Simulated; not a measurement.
**MoPd₈S₂ (interface cell): density, localisation and related maps**

Input

```
crystal:
  lattice:
    - [4.74, 2.736640276, 0.0]
    - [-4.74, 2.736640276, 0.0]
    - [0.0, 0.0, 31.6594627357]
  atoms:
    - { symbol: Pd, position: [0.3333333333, 0.1666666667, 0.2368959973] }
    - { symbol: Pd, position: [0.8333333333, 0.1666666667, 0.2368959973] }
    - { symbol: Pd, position: [0.8333333333, 0.6666666667, 0.2368959973] }
    - { symbol: Pd, position: [0.3333333333, 0.6666666667, 0.2368959973] }
    - { symbol: Pd, position: [0.1666666667, 0.3333333333, 0.307835058] }
    - { symbol: Pd, position: [0.6666666667, 0.3333333333, 0.307835058] }
    - { symbol: Pd, position: [0.6666666667, 0.8333333333, 0.307835058] }
    - { symbol: Pd, position: [0.1666666667, 0.8333333333, 0.307835058] }
    - { symbol: Pd, position: [0.0, 0.0, 0.3787741186] }
    - { symbol: Pd, position: [0.5, 0.0, 0.3787741186] }
    - { symbol: Pd, position: [0.5, 0.5, 0.3787741186] }
    - { symbol: Pd, position: [1.0, 0.5, 0.3787741186] }
    - { symbol: Pd, position: [0.3333333333, 0.1666666667, 0.4497131793] }
    - { symbol: Pd, position: [0.8333333333, 0.1666666667, 0.4497131793] }
    - { symbol: Pd, position: [0.8333333333, 0.6666666667, 0.4497131793] }
    - { symbol: Pd, position: [0.3333333333, 0.6666666667, 0.4497131793] }
    - { symbol: Pd, position: [0.1666666667, 0.3333333333, 0.5206522399] }
    - { symbol: Pd, position: [0.6666666667, 0.3333333333, 0.5206522399] }
    - { symbol: Pd, position: [0.6666666667, 0.8333333333, 0.5206522399] }
    - { symbol: Pd, position: [0.1666666667, 0.8333333333, 0.5206522399] }
    - { symbol: Pd, position: [0.0, 0.0, 0.5915913006] }
    - { symbol: Pd, position: [0.5, 0.0, 0.5915913006] }
    - { symbol: Pd, position: [0.5, 0.5, 0.5915913006] }
    - { symbol: Pd, position: [1.0, 0.5, 0.5915913006] }
    - { symbol: S, position: [0.6666666667, 0.0, 0.6642394064] }
    - { symbol: S, position: [1.0, 0.6666666667, 0.6642394064] }
    - { symbol: S, position: [0.3333333333, 0.3333333333, 0.6642394064] }
    - { symbol: Mo, position: [0.3333333333, 0.0, 0.7136717045] }
    - { symbol: Mo, position: [0.6666666667, 0.6666666667, 0.7136717045] }
    - { symbol: Mo, position: [0.0, 0.3333333333, 0.7136717045] }
    - { symbol: S, position: [0.6666666667, 0.0, 0.7631040027] }
    - { symbol: S, position: [1.0, 0.6666666667, 0.7631040027] }
    - { symbol: S, position: [0.3333333333, 0.3333333333, 0.7631040027] }
scf:
  occupations: { method: gaussian, width: 0.05 }
output:
  forces: true
  stress: false
  write_density: true
  write_potential: true
  elf: true
  volumetric_format: npy
kpoints:
  mp_grid: { grid: [6, 6, 1] }
efield:
  axis: 3
  dipole_correction: true
hamiltonian:
  xc: pbe
  dispersion: d3bj
relax:
  f_tol: 0.02
  max_steps: 120
  constraints: [{ sites: [0, 1, 2, 3, 4, 5, 6, 7] }]
```

Command:

```sh
dft run input.yaml --threads 4 --pin off --max-ram 11776MiB --backend cpu --events-out ev --progress --plain --runs-dir out
```

The fields are those of the relaxed geometry.

Computed without spin polarisation.

Method: DFT PBE+D3(BJ), scalar-relativistic, plane waves, PAW.

Core electrons are frozen (PAW), and the valence fields are smoothed inside the atomic spheres.

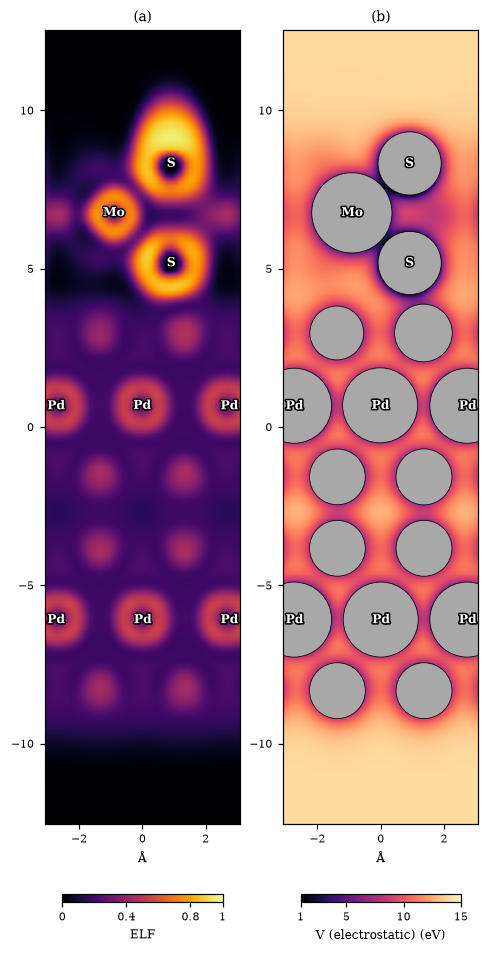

Figure 1. (a) electron localisation function; (b) electrostatic potential energy of an electron on the (010) plane of the calculation cell, a cut from vacuum to vacuum. Grey discs cover the atomic cores in the potential map.

### Describe what can be read from this map.

- The plane passes through Pd, S and Mo nuclei.
- Atoms just off the plane (Pd, 0.8 Å away) can leave unmarked features too.
- Mo–S (2.42 Å): the ELF peaks at about 0.85 in the valence shell of S, 0.8 Å from its nucleus, and is about 0.45 at the midpoint.
- The features right at Pd and Mo lie inside the PAW spheres, where the map follows smoothed inner orbitals and isn't to be read closely.
- Outside the cores the potential energy rises away from the atoms and is highest in the vacuum; its zero is arbitrary.

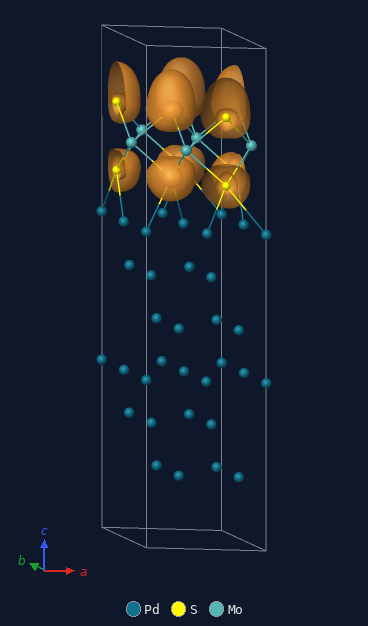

Figure 2. Isosurface of the electron localisation function at 0.65 (orange), seen slightly off an axis. Only the valence region is drawn (cores and ρ < 0.01 e/Å³ removed). Sticks mark near contacts.

### Describe the localisation domains.

At this value the surface marks out six regions wrapped around S (the valence shell of each), counted in one cell of 33 atoms. Counts are for one cell; the picture repeats the cell along the surface. Along the contacts the grid gives the following. Pd–S (2.38 Å): the ELF peaks at about 0.85 in the valence shell of S, 0.7 Å from its nucleus, and is about 0.30 at the midpoint. Mo–S (2.40 Å): the ELF peaks at about 0.85 in the valence shell of S, 0.8 Å from its nucleus, and is about 0.45 at the midpoint.

### Does the calculation give a band gap?

It is gapless in this calculation (a metal or semimetal).

Time and hardware: the PBE+D3(BJ) relaxation behind this (33 atoms in its input) needed 7.7 min on 4 threads of Arm Neoverse V1, with a peak memory of 5.7 GiB. The host was shared, so the time is rough. The program was a development build.
